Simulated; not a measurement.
# InCl3 monolayer in a perpendicular field

What dipole does a perpendicular field induce in the InCl3 monolayer, and does the gap follow? A positive field points along +c.

Method: plane-wave DFT, PBE-D3(BJ), built-in PAW.

## Step 1: Set-up

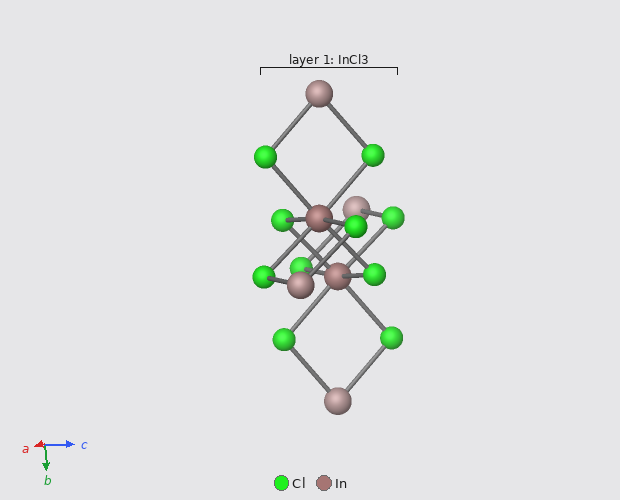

Start, viewed from the side, with the c axis across the page; chlorine green, indium brown. Some periodic images of atoms are drawn too.

The cell holds 8 atoms: 6 Cl and 2 In. Cell: a = 6.052 Å, b = 6.052 Å, c = 36.559 Å, α = 90.0°, β = 90.0°, γ = 120.0°. Vacuum lies along c.

## Step 2: Relaxation

The starting cell is a guess, so the in-plane lattice and the atoms are relaxed first, with the slab cut off from its images along the normal.

Input file input.yaml:

```yaml
crystal:
  lattice:
    - [6.0515, 0.0, 0.0]
    - [-3.02575, 5.240752731, 0.0]
    - [0.0, 0.0, 36.5594840013]
  atoms:
    - { symbol: Cl, position: [0.64, 0.0, 0.4622603535] }
    - { symbol: Cl, position: [0.0, 0.64, 0.4622603535] }
    - { symbol: Cl, position: [0.36, 0.36, 0.4622603535] }
    - { symbol: In, position: [0.3333333333, 0.6666666667, 0.5] }
    - { symbol: In, position: [0.6666666667, 0.3333333333, 0.5] }
    - { symbol: Cl, position: [0.36, 0.0, 0.5377396465] }
    - { symbol: Cl, position: [0.0, 0.36, 0.5377396465] }
    - { symbol: Cl, position: [0.64, 0.64, 0.5377396465] }
  periodic: [true, true, false]
kpoints:
  mp_grid: { grid: [6, 6, 1] }
hamiltonian:
  xc: pbe
  dispersion: d3bj
scf:
  occupations: { method: fermi_dirac, width: 0.05 }
  convergence: { dr2_threshold: 1.0e-09 }
relax:
  f_tol: 0.004
  max_steps: 90
  cell: {}
output:
  write_potential: true
  write_density: true
  volumetric_format: npy
```

Launch:

```sh
$ dft run input.yaml --threads 2 --pin off --max-ram 3072MiB --backend cpu --events-out ev --progress --plain --runs-dir out
```

Numbers of over 12 decimals in the logs are rounded to 6 here.

What it wrote:

```text
Warning: relax.cell: scf.convergence.dr2_threshold = 1e-9 eV is looser than the 4.91387113866e-10 eV advised for a relaxation that steers and ends on the stress (1e-10 eV for each atom of the cell: 8, times the square of relax.cell.stress_2d_tol = 0.05 N/m over 12.8 Å (the atoms' height at the walk's start and 5 Å past either face), 3.919e-2 GPa, over a crystal's default 0.05). What an SCF threshold leaves in a stress goes as its square root, and in the free energy as the threshold itself, and one threshold admits the most on a small cell: [figures from the program's tests cut] Set scf.convergence.dr2_threshold to 4.91387113866e-10 eV or tighter. [rest of the remark cut]
Engine: dft, aarch64-unknown-linux-gnu
Pseudopotentials: kind: paw
Pseudopotential: Cl, paw, valence charge 7, recommended cutoff 420 eV (normal), Cl.paw
Pseudopotential: In, paw, valence charge 13, recommended cutoff 420 eV (normal), In.paw
Functional definition: PBE
  parameter kappa = 0.804
  parameter beta = 0.066725
  exchange = pbe_x(kappa = kappa, mu = beta*pi^2/3)
  correlation = pbe_c(beta = beta)
Crystal: 8 atoms, lattice volume = 1159.463 Å³
Basis set: ecut = 420 eV, 22605 PW (Γ), exchange–correlation on 90×90×500 points (8 copies of the dense FFT grid, shifted against one another)
Bands: 42, of which v1, the nominal top of the filled ones, is band 34 counted from 1 (33 counted from 0)
Symmetry: 12 space group operations
Space group: P-31m (ITA 162), of the structure as read, at distance tolerance 1.1e-4 Å
k-points: 7 of 36
Non-local potential: Cl, projectors of the file, l = 0: 2, l = 1: 2, l = 2: 2
Non-local potential: In, projectors of the file, l = 0: 2, l = 1: 2, l = 2: 2, l = 3: 2
PAW form: soft (Blöchl's): semilocal exchange-correlation on the pseudo side does not see the compensation charge
PAW one-centre angular grid: Cl, 110 points (default); XC on 64 Gauss nodes
PAW one-centre angular grid: In, 590 points (default); XC on 64 Gauss nodes
Initial density: superposition of atomic densities (neutral atoms: chi_scale 0, normalization atom), corrected by the library's trained network
Initial wavefunctions: pseudopotential atomic-orbital guess
Functional: x = pbe(κ = 0.804, μ = 0.219515), c = pbe(β = 0.066725)
SCF iter   1: F=—  HF=-17681.055988 eV  |F-HF|=—  |Δ(HF+E_count)|=         —  Δρ=4.15e-4  dr2=2.70e-3  ethr=1.77e-3  ⟨swp⟩=14.4  Hψ=2166  notcnv=0  defer=7
preconditioner: auto → Resta (q_TF=auto, 1.701 Å⁻¹)  ε∞=1.4  [insulator: Δε(μ)=5.213 eV  Ē_g=14.507 eV  σ=0.050 eV  W_gap=1.00  n_scr=108 (ndim 8)  ℏωp=9.0 eV  f_vac=0.818  D(μ)=0.00/eV (n_scr^D=0)  ε∞_Penn≈1.4  vacuum switching on, ρ_ref=1.5e-2 e/Å³]
SCF iter   2: F=—  HF=-17681.052842 eV  |F-HF|=—  |Δ(HF+E_count)|=   3.15e-3  Δρ=2.32e-4  dr2=5.84e-4  ethr=3.98e-6  ⟨swp⟩=3.6  Hψ=792  notcnv=0  defer=16
SCF iter   3: F=—  HF=-17681.052861 eV  |F-HF|=—  |Δ(HF+E_count)|=   1.93e-5  Δρ=8.86e-5  dr2=8.31e-5  ethr=8.59e-7  ⟨swp⟩=3.0  Hψ=667  notcnv=0  defer=16
SCF iter   4: F=—  HF=-17681.053045 eV  |F-HF|=—  |Δ(HF+E_count)|=   1.84e-4  Δρ=1.51e-5  dr2=3.39e-6  ethr=1.22e-7  ⟨swp⟩=2.9  Hψ=498  notcnv=0  defer=16
SCF iter   5: F=—  HF=-17681.053054 eV  |F-HF|=—  |Δ(HF+E_count)|=   9.23e-6  Δρ=4.32e-6  dr2=1.56e-7  ethr=4.98e-9  ⟨swp⟩=3.0  Hψ=671  notcnv=0  defer=16
SCF iter   6: F=—  HF=-17681.053055 eV  |F-HF|=—  |Δ(HF+E_count)|=   9.46e-7  Δρ=1.13e-6  dr2=2.06e-8  ethr=2.29e-10  ⟨swp⟩=3.3  Hψ=683  notcnv=0  defer=16
SCF iter   7: F=-17681.053055 eV  HF=-17681.053055 eV  |F-HF|=4.61e-9  |Δ(HF+E_count)|=   1.60e-8  Δρ=2.38e-7  dr2=9.47e-10  ethr=1.47e-12  ⟨swp⟩=9.1  Hψ=2586  notcnv=0
SCF 1 converged in 7 iterations: F = -17681.053055 eV  dr2 = 9.47e-10
  greatest PAW one-centre occupation: 0.988 electrons in one spin orbital (limit 2), on the In atom at site 4 (counted from 0), in its partial waves of l = 2
relax step   1: F+E_penalty+E_count = -17681.05305483 eV  Δ(F+E_penalty+E_count) = +0.000e0 eV  max|allowed force component| = 1.967e0 eV/Å  Δτ_max = 0.0000 Å  P = +9.230 N/m  Ω = 1159.463 Å³  fix = [c, alpha, beta]  reactions: c +0.000 N/m  (7 SCF iters, accepted)
Crystal: 8 atoms, lattice volume = 1229.503 Å³
Basis set: ecut = 420 eV, 24087 PW (Γ), exchange–correlation on 90×90×500 points (8 copies of the dense FFT grid, shifted against one another)
Initial density: handed on by an earlier stage of this run
Initial wavefunctions: those handed on with the density
iter 1 solved again at ethr=5.62e-4 eV; its pass at ethr=3.10e-3 eV (dr2=3.82e-1 eV) is discarded
SCF iter   1: F=—  HF=-17682.694444 eV  |F-HF|=—  |Δ(HF+E_count)|=         —  Δρ=4.10e-3  dr2=3.82e-1  ethr=5.62e-4  ⟨swp⟩=2.6  Hψ=2057  notcnv=0
preconditioner: auto → Resta (q_TF=auto, 1.684 Å⁻¹)  ε∞=1.4  [insulator: Δε(μ)=3.923 eV  Ē_g=13.583 eV  σ=0.050 eV  W_gap=1.00  n_scr=108 (ndim 8)  ℏωp=8.7 eV  f_vac=0.813  D(μ)=0.00/eV (n_scr^D=0)  ε∞_Penn≈1.4  vacuum switching on, ρ_ref=1.3e-2 e/Å³]
SCF iter   2: F=—  HF=-17682.601866 eV  |F-HF|=—  |Δ(HF+E_count)|=   9.26e-2  Δρ=1.72e-3  dr2=4.04e-2  ethr=5.62e-4  ⟨swp⟩=4.7  Hψ=693  notcnv=0  defer=3
SCF iter   3: F=—  HF=-17682.593261 eV  |F-HF|=—  |Δ(HF+E_count)|=   8.60e-3  Δρ=8.45e-4  dr2=5.14e-3  ethr=5.94e-5  ⟨swp⟩=3.1  Hψ=670  notcnv=0  defer=11
SCF iter   4: F=—  HF=-17682.593961 eV  |F-HF|=—  |Δ(HF+E_count)|=   7.00e-4  Δρ=2.56e-4  dr2=5.22e-4  ethr=7.56e-6  ⟨swp⟩=2.0  Hψ=446  notcnv=0  defer=11
SCF iter   5: F=—  HF=-17682.594110 eV  |F-HF|=—  |Δ(HF+E_count)|=   1.49e-4  Δρ=4.88e-5  dr2=1.65e-5  ethr=7.68e-7  ⟨swp⟩=2.4  Hψ=552  notcnv=0  defer=11
SCF iter   6: F=—  HF=-17682.594107 eV  |F-HF|=—  |Δ(HF+E_count)|=   2.97e-6  Δρ=6.00e-6  dr2=4.81e-7  ethr=2.43e-8  ⟨swp⟩=3.0  Hψ=606  notcnv=0  defer=11
SCF iter   7: F=—  HF=-17682.594078 eV  |F-HF|=—  |Δ(HF+E_count)|=   2.86e-5  Δρ=1.25e-6  dr2=2.32e-8  ethr=7.08e-10  ⟨swp⟩=2.9  Hψ=574  notcnv=0  defer=11
SCF iter   8: F=—  HF=-17682.594079 eV  |F-HF|=—  |Δ(HF+E_count)|=   1.87e-8  Δρ=3.76e-7  dr2=2.32e-9  ethr=3.41e-11  ⟨swp⟩=3.0  Hψ=600  notcnv=0  defer=11
SCF iter   9: F=-17682.594079 eV  HF=-17682.594079 eV  |F-HF|=1.56e-10  |Δ(HF+E_count)|=  1.82e-11  Δρ=1.11e-7  dr2=1.07e-10  ethr=1.47e-12  ⟨swp⟩=10.3  Hψ=2238  notcnv=0
SCF 2 converged in 9 iterations: F = -17682.594079 eV  dr2 = 1.07e-10
  greatest PAW one-centre occupation: 0.987 electrons in one spin orbital (limit 2), on the In atom at site 4 (counted from 0), in its partial waves of l = 2
[...]
SCF iter   4: F=—  HF=-17682.690689 eV  |F-HF|=—  |Δ(HF+E_count)|=   8.55e-5  Δρ=5.16e-5  dr2=2.18e-5  ethr=1.11e-6  ⟨swp⟩=3.1  Hψ=641  notcnv=0
SCF iter   5: F=—  HF=-17682.690710 eV  |F-HF|=—  |Δ(HF+E_count)|=   2.09e-5  Δρ=1.19e-5  dr2=1.14e-6  ethr=3.21e-8  ⟨swp⟩=2.9  Hψ=640  notcnv=0
SCF iter   6: F=—  HF=-17682.690689 eV  |F-HF|=—  |Δ(HF+E_count)|=   2.09e-5  Δρ=1.57e-6  dr2=2.52e-8  ethr=1.67e-9  ⟨swp⟩=2.4  Hψ=542  notcnv=0
SCF iter   7: F=—  HF=-17682.690689 eV  |F-HF|=—  |Δ(HF+E_count)|=   6.96e-9  Δρ=5.01e-7  dr2=1.87e-9  ethr=3.70e-11  ⟨swp⟩=3.1  Hψ=656  notcnv=0
SCF iter   8: F=-17682.690689 eV  HF=-17682.690689 eV  |F-HF|=1.46e-11  |Δ(HF+E_count)|=   2.46e-9  Δρ=8.34e-8  dr2=1.20e-10  ethr=1.47e-12  ⟨swp⟩=9.1  Hψ=2092  notcnv=0
SCF 3 converged in 8 iterations: F = -17682.690689 eV  dr2 = 1.20e-10
relax step   3: F+E_penalty+E_count = -17682.69068936 eV  Δ(F+E_penalty+E_count) = -9.661e-2 eV  max|allowed force component| = 6.824e-2 eV/Å  Δτ_max = 0.0584 Å  P = +0.309 N/m  Ω = 1286.022 Å³  energy of the carried Pulay correction = -4.454e-3 eV  fix = [c, alpha, beta]  reactions: c +0.000 N/m  (8 SCF iters, accepted)
[...]
relax step   4: F+E_penalty+E_count = -17682.71061455 eV  Δ(F+E_penalty+E_count) = -1.993e-2 eV  max|allowed force component| = 3.099e-2 eV/Å  Δτ_max = 0.0508 Å  P = +0.141 N/m  Ω = 1318.600 Å³  energy of the carried Pulay correction = -5.527e-3 eV  fix = [c, alpha, beta]  reactions: c +0.000 N/m  (8 SCF iters, accepted)
[...]
relax step   5: F+E_penalty+E_count = -17682.71127203 eV  Δ(F+E_penalty+E_count) = -6.575e-4 eV  max|allowed force component| = 4.228e-3 eV/Å  Δτ_max = 0.0059 Å  P = -0.012 N/m  Ω = 1324.854 Å³  energy of the carried Pulay correction = -5.730e-3 eV  fix = [c, alpha, beta]  reactions: c -0.000 N/m  (7 SCF iters, accepted)
[...]
relax step   6: F+E_penalty+E_count = -17682.71128098 eV  Δ(F+E_penalty+E_count) = -8.947e-6 eV  max|allowed force component| = 9.023e-5 eV/Å  Δτ_max = 0.0013 Å  P = +0.001 N/m  Ω = 1325.089 Å³  energy of the carried Pulay correction = -5.738e-3 eV  fix = [c, alpha, beta]  reactions: c +0.000 N/m  (5 SCF iters, accepted)
Initial wavefunctions: pseudopotential atomic-orbital guess (no wavefunctions were taken with the density)
iter 1 solved again at ethr=1.60e-7 eV; its pass at ethr=3.10e-3 eV (dr2=1.09e-4 eV) is discarded
SCF iter   1: F=—  HF=-17682.715697 eV  |F-HF|=—  |Δ(HF+E_count)|=         —  Δρ=6.36e-5  dr2=8.39e-6  ethr=1.60e-7  ⟨swp⟩=5.0  Hψ=3074  notcnv=0
preconditioner: auto → Resta (q_TF=auto, 1.663 Å⁻¹)  ε∞=1.4  [insulator: Δε(μ)=3.860 eV  Ē_g=13.658 eV  σ=0.050 eV  W_gap=1.00  n_scr=108 (ndim 8)  ℏωp=8.4 eV  f_vac=0.817  D(μ)=0.00/eV (n_scr^D=0)  ε∞_Penn≈1.4  vacuum switching on, ρ_ref=1.4e-2 e/Å³]
SCF iter   2: F=—  HF=-17682.716035 eV  |F-HF|=—  |Δ(HF+E_count)|=   3.37e-4  Δρ=2.96e-5  dr2=1.72e-6  ethr=1.23e-8  ⟨swp⟩=2.0  Hψ=518  notcnv=0
SCF iter   3: F=—  HF=-17682.715974 eV  |F-HF|=—  |Δ(HF+E_count)|=   6.07e-5  Δρ=6.87e-6  dr2=1.99e-7  ethr=2.53e-9  ⟨swp⟩=3.3  Hψ=644  notcnv=0
SCF iter   4: F=—  HF=-17682.715991 eV  |F-HF|=—  |Δ(HF+E_count)|=   1.65e-5  Δρ=1.59e-6  dr2=3.81e-8  ethr=2.93e-10  ⟨swp⟩=2.9  Hψ=641  notcnv=0
SCF iter   5: F=-17682.715992 eV  HF=-17682.715992 eV  |F-HF|=2.13e-8  |Δ(HF+E_count)|=   9.11e-7  Δρ=3.54e-7  dr2=6.99e-10  ethr=1.47e-12  ⟨swp⟩=29.9  Hψ=3004  notcnv=0
SCF 7 converged in 5 iterations: F = -17682.715992 eV  dr2 = 6.99e-10
relax step   7: F+E_penalty+E_count = -17682.71599165 eV  Δ(F+E_penalty+E_count) = -4.711e-3 eV  max|allowed force component| = 7.671e-4 eV/Å  Δτ_max = 0.0000 Å  P = -0.000 N/m  Ω = 1325.089 Å³  fix = [c, alpha, beta]  reactions: c -0.000 N/m  stress off target by 3.58e-4 N/m on what of the cell is left free  SCF on the basis re-selected at this cell (its energy is not comparable with the rows above)  (5 SCF iters)
basis re-selected at this cell: Δ(F+E_penalty+E_count) = -4.711e-3 eV, ΔP = -0.002 N/m vs the last step (what re-selecting the basis moved, of the pressure what is left beyond the Pulay correction that the steps carried, after the strain that the cell walked since its last selection, with what the two solves' SCF thresholds leave and, on support functions, any second-order correction that the steps lacked; it is no m [...]
WARN: The output density's exchange-correlation potential varies sharply where the density is thin. Do not read a vacuum level from v_tot or v_xc, or from such a field of the output density. On a cell that repeats whose density bears no net charge and no dipole along the vacuum's axis use v_es (v_loc + v_h of the components); under efield.dipole_correction with no amplitude use v_es + v_field, which holds any externa [...]
SCF converged after 5 iterations
Free energy (F): -17682.715992 eV
Harris-Foulkes:  -17682.715992 eV  (|F-HF|=2.13e-8)
Internal energy: -17682.715992 eV  (E = F + TS)
E sigma→0 (E₀):  -17682.715992 eV
Fermi energy:    -6.161565 eV
--- Per-component energies (eV) ---
  E_band       = -1010.178063
  E_kinetic    = 1451.069178
  E_local      = -93300.825712  (includes V_loc(G=0)·N_el)
  E_nonlocal   = 911.470026
  E_hartree    = 45726.953600
  E_xc         = -1067.768391
  E_vxc        = -923.952511  (∫ρ·V_xc dr)
  E_paw        = -12274.741905  (= ΣΔE_a)
  E_vpaw       = -601.849149  (= ΣTr[D̂ρ^β])
  E_aug_tail   = 0.000595  (compensation charges beyond the density's cutoff)
  E_ewald      = 40872.275006
  E_disp       = -1.148389  (pairwise vdW)
  E_smearing   = -0.000000  (= −TS)
  E_closure    = -0.000000  (closes the sum)
  Σ components = -17682.715992   (vs F -17682.715992, Δ=0.00e0)
--- Forces (eV/Å), atoms counted from 1 ---
  atom   1  Cl    -0.00037636     0.00000000     0.00076714
  atom   2  Cl     0.00018818    -0.00032594     0.00076714
  atom   3  Cl     0.00018818     0.00032594     0.00076714
  atom   4  In    -0.00000000    -0.00000000    -0.00000000
  atom   5  In    -0.00000000     0.00000000     0.00000000
  atom   6  Cl     0.00037636     0.00000000    -0.00076714
  atom   7  Cl    -0.00018818     0.00032594    -0.00076714
  atom   8  Cl    -0.00018818    -0.00032594    -0.00076714
  max |Σ_I F_I| component: 1.27e-17 eV/Å
--- 2D stress c σ (N/m, compression-positive) ---
       -0.000358       0.000000      -0.000000
        0.000000      -0.000358       0.000000
       -0.000000       0.000000      -0.000000
  P = ½ c Tr σ = -0.0004 N/m
--- Band table (eV; the first three rows and the last of 7) ---
  k-point 0: bands = [... 30 lower, -8.2879, -8.2879, -8.1819, -8.1819, -4.3138, -3.8592, -1.5645 (-1.5645°), -0.3694 (-0.3698°), ... 4 higher]
  k-point 1: bands = [... 30 lower, -8.4613, -8.3668, -8.2127, -8.1888, -4.1705, -3.8728, -1.3089 (-1.3089°), -0.5242 (-0.5242°), ... 4 higher]
  k-point 2: bands = [... 30 lower, -8.3919, -8.2894, -8.2746, -8.2735, -3.9988, -3.8806, -0.8673 (-0.8673°), -0.6100 (-0.6100°), ... 4 higher]
  k-point 6: bands = [... 30 lower, -8.5003, -8.2788, -8.1822, -8.1822, -3.9565, -3.9565, -0.9928, -0.9928, ... 4 higher]
  ° read free of the cell's end (the report's vacuum.weakly_bound_levels)
--- Relaxed structure (6 steps of the walk, 6 accepted, 1 SCFs on fresh bases) ---
  F+E_penalty+E_count = -17682.71599165 eV   max|allowed force component| = 7.671e-4 eV/Å   (the final SCF, on the basis selected at the relaxed cell)
  cell:  # Å, volume = 1325.0888 Å³
    - [6.469298, 0.0, 0]
    - [-3.234649, 5.602576, 0]
    - [0, 0, 36.5594840013]
  atoms:
    - { symbol: Cl, position: [0.646075, -4.965098235932908e-19, 0.460107] }
    - { symbol: Cl, position: [5.551115123125783e-17, 0.646075, 0.460107] }
    - { symbol: Cl, position: [0.353925, 0.353925, 0.460107] }
    - { symbol: In, position: [0.333333, 0.666667, 0.500000] }
    - { symbol: In, position: [0.666667, 0.333333, 0.500000] }
    - { symbol: Cl, position: [0.353925, -4.965098235932766e-19, 0.539893] }
    - { symbol: Cl, position: [-5.551115123125783e-17, 0.353925, 0.539893] }
    - { symbol: Cl, position: [0.646075, 0.646075, 0.539893] }
```

It took 2.8 min on 2 threads of Arm Neoverse N1, shared host; peak memory 1.5 GiB; 5.6 min of CPU time.

Step by step:

```
step  energy less that of the first step (eV)  largest force component (eV/Å)  volume (Å³)
   1                                   0.0000                          1.9668      1159.46
   2                                  -1.5410                          0.1870      1229.50
   3                                  -1.6376                          0.0682      1286.02
   4                                  -1.6576                          0.0310      1318.60
   5                                  -1.6582                          0.0042      1324.85
   6                                  -1.6582                          0.0001      1325.09
  7*                                  -1.6629                          0.0008      1325.09
```

Relaxation steps marked * repeat the geometry before them on a plane-wave basis chosen anew for their cell, so energy and pressure can jump there.

The run keeps the 12 symmetry operations that it works with, so distortions that break them were not tested.

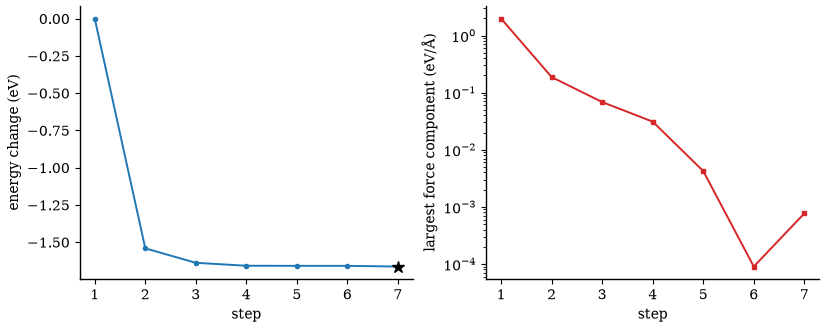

Energy and largest force along the relaxation. Stars mark steps on a basis chosen anew.

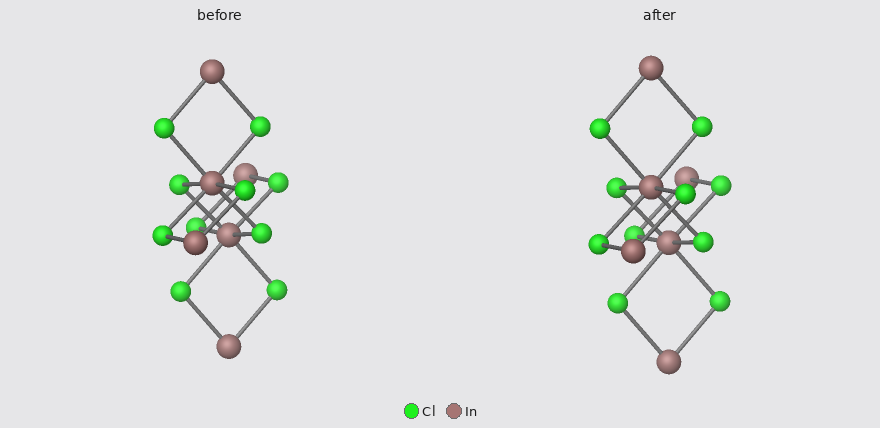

Before and after, at one scale.

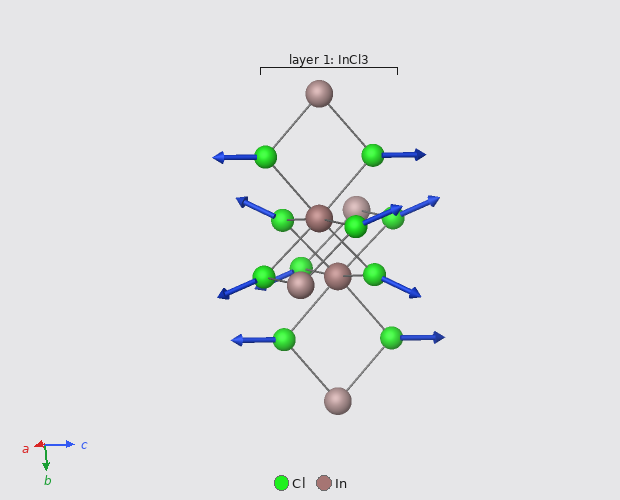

Displacements in the relaxation, exaggerated, measured against the changing cell; the longest in the cell stands for 0.09 Å. Some periodic images of atoms are drawn too.

```
cell as run  before  after  change
      a (Å)   6.052  6.469  +6.9 %
      b (Å)   6.052  6.469  +6.9 %
```

The atoms that moved most (Å, along periodic axes as changes of fractional coordinates times the final cell, across vacuum about the mean position):

```
atom      dx      dy      dz  length
 Cl3  -0.020  -0.034  -0.079   0.088
 Cl2  -0.020   0.034  -0.079   0.088
 Cl1   0.039   0.000  -0.079   0.088
 Cl7   0.020  -0.034   0.079   0.088
 Cl6  -0.039   0.000   0.079   0.088
 Cl8   0.020   0.034   0.079   0.088
```

Numbers from this step:

```
gap on the k-mesh : 3.860 eV
```

The lattice constant a goes from 6.052 to 6.469 Å.

(Continued in part 2 of 2.)

[Logs are printed without paths, hosts, clocks, repeated set-up lines and the standing remarks that a program may print on its own settings, such as how far it seeks lower states.]

[Hosts, paths, dates, database ids (printed as entryN), source tags and the programs' standing remarks are cut or masked in the printed files.]

[Maps of the electrostatic potential energy from the program leave out the sawtooth potential of an applied field or a dipole correction, so their vacuum need not be flat; planar profiles and work functions include it.]
